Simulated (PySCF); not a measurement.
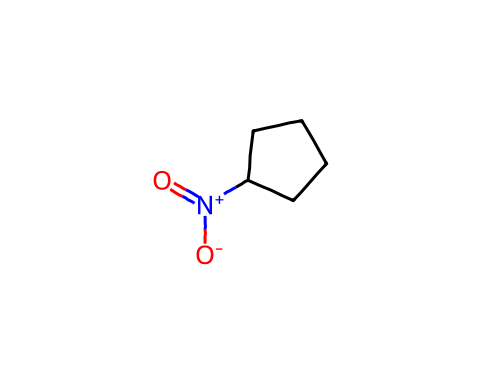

Skeletal drawing of a molecule.

Give its SMILES.

O=[N+]([O-])C1CCCC1

What is the molecular formula?

C5H9NO2.

An optimisation with PBE0-D3(BJ)/def2-SVP gave a structure of which point group?

C1. Other conformers may differ.

The parts below concern this one geometry. Atoms keep their numbers from picture to picture. Computed geometry: PBE0-D3(BJ)/def2-SVP optimisation. No frequency run is at hand to confirm it as a minimum.

### Shape

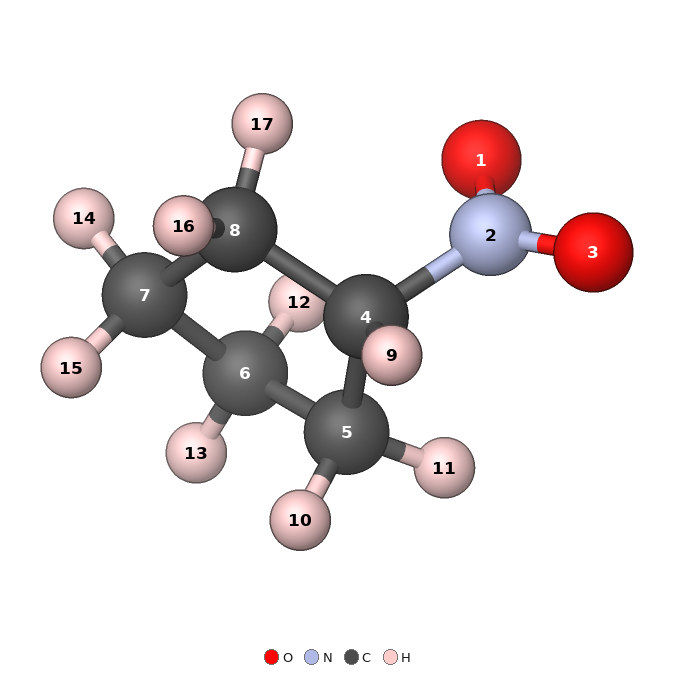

No frequency run is at hand to confirm it as a minimum.

Give the bond lengths. Leave out bonds to hydrogen.

```tsv
bond	length (Å)	order
O1–N2	1.211	delocalised
N2–O3	1.208	delocalised
N2–C4	1.507	single
C4–C5	1.537	single
C4–C8	1.538	single
C5–C6	1.525	single
C6–C7	1.527	single
C7–C8	1.538	single
```

### Dipole moment

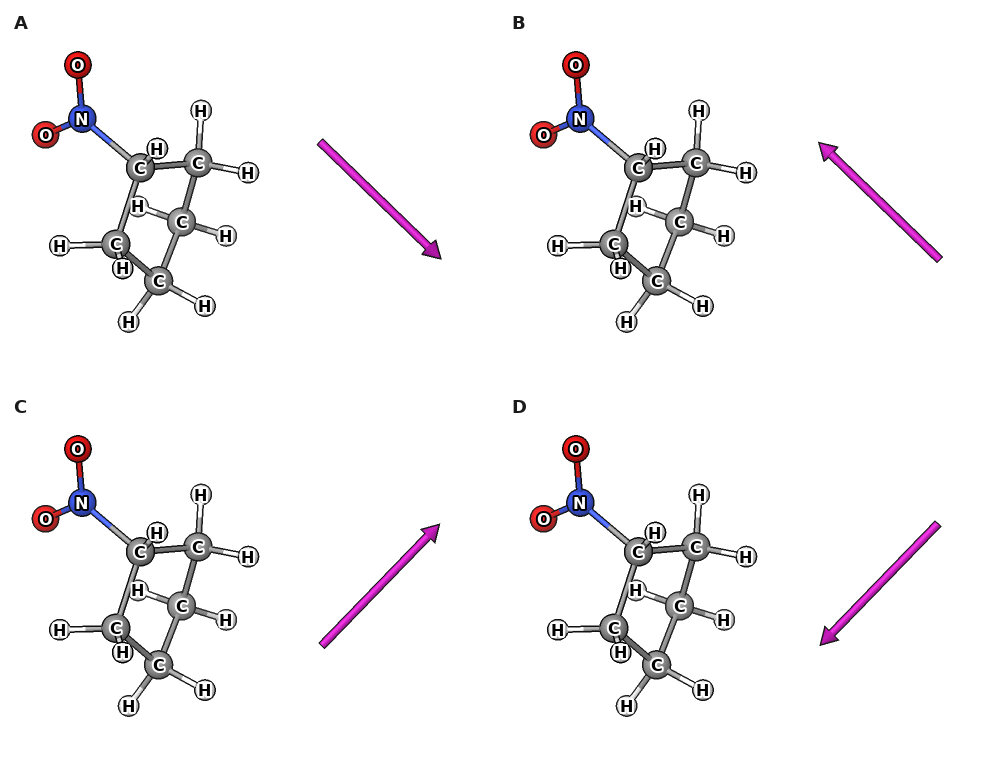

The same molecule four times, each with an arrow. No frequency run is at hand to confirm it as a minimum. Method: BP86/pcSseg-1, gas phase (PySCF 2.14.0).

Which arrow points along the dipole moment, from the negative to the positive end?

A. The dipole moment is 3.64 D.

### NMR shielding

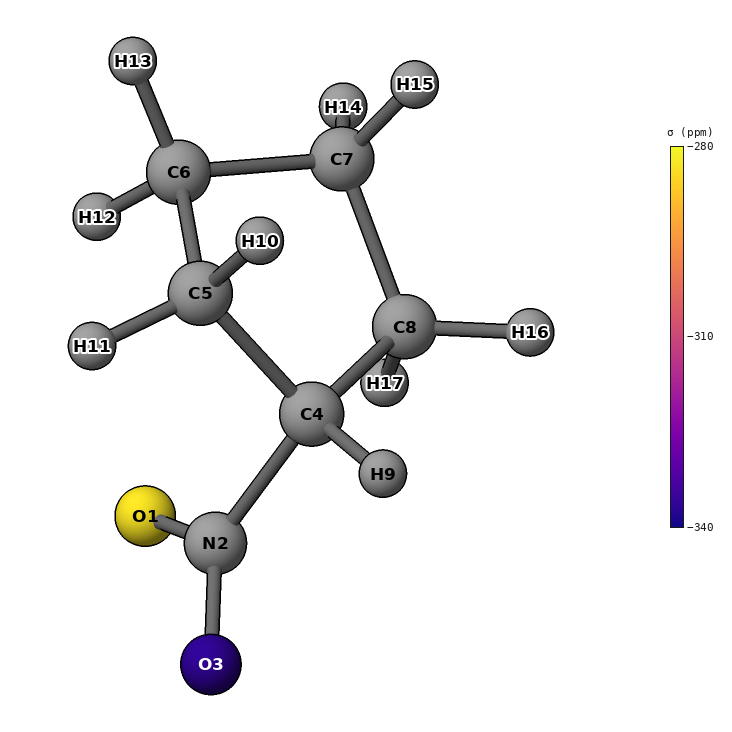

Atoms are coloured by their isotropic NMR shieldings (O only, the others grey). No frequency run is at hand to confirm it as a minimum. Level of theory: GIAO BP86/pcSseg-1 NMR shielding, non-relativistic, gas phase (PySCF 2.14.0).

Give the isotropic NMR shieldings of the O atoms atom by atom.

```
atom  σ (ppm)
  O1   −283.2
  O3   −336.1
```

### Ring current

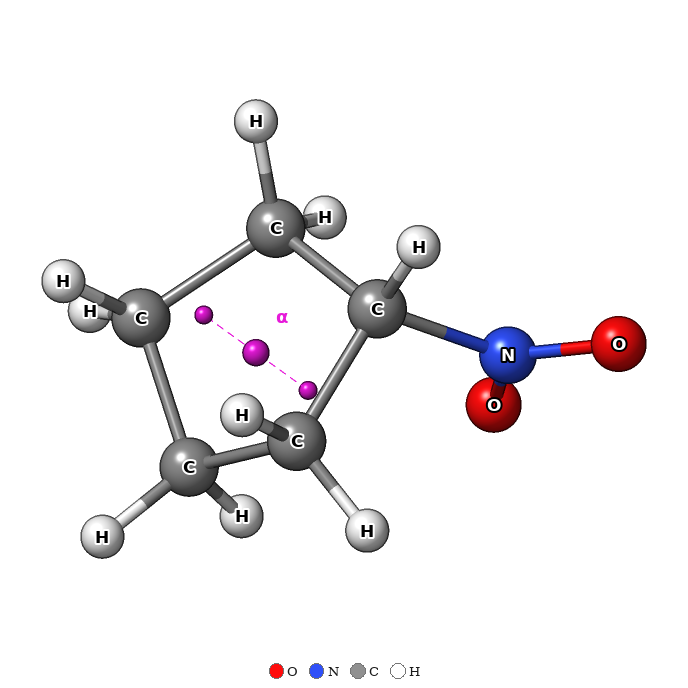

The small points mark where nucleus-independent chemical shifts (NICS) were computed: at the centre of each lettered ring and 1 Å above and below it. No frequency run is at hand to confirm it as a minimum. Method: GIAO BP86/pcSseg-1 NMR shielding, non-relativistic, gas phase (PySCF 2.14.0).

Give NICS(0), NICS(1) and the out-of-plane component NICS(1)zz for each ring (means of the two sides).

| ring | members | NICS(0) | NICS(1) | NICS(1)zz |
| --- | --- | --- | --- | --- |
| α | C5 | −4.9 | −3.8 | −5.5 |

Values in ppm.

What do the values say about the ring currents?

Ring α: weak, as in a non-aromatic ring. NICS is one index among several.

Wall-clock times with 17 atoms in the input: BP86/pcSseg-1 NMR shielding, 37 s; PBE0-D3(BJ)/def2-SVP geometry optimisation, 81 s. They ran on one thread of Arm Neoverse V1. The times give a sense of scale, and aren't a controlled comparison. The hosts were shared, so the times are rough.
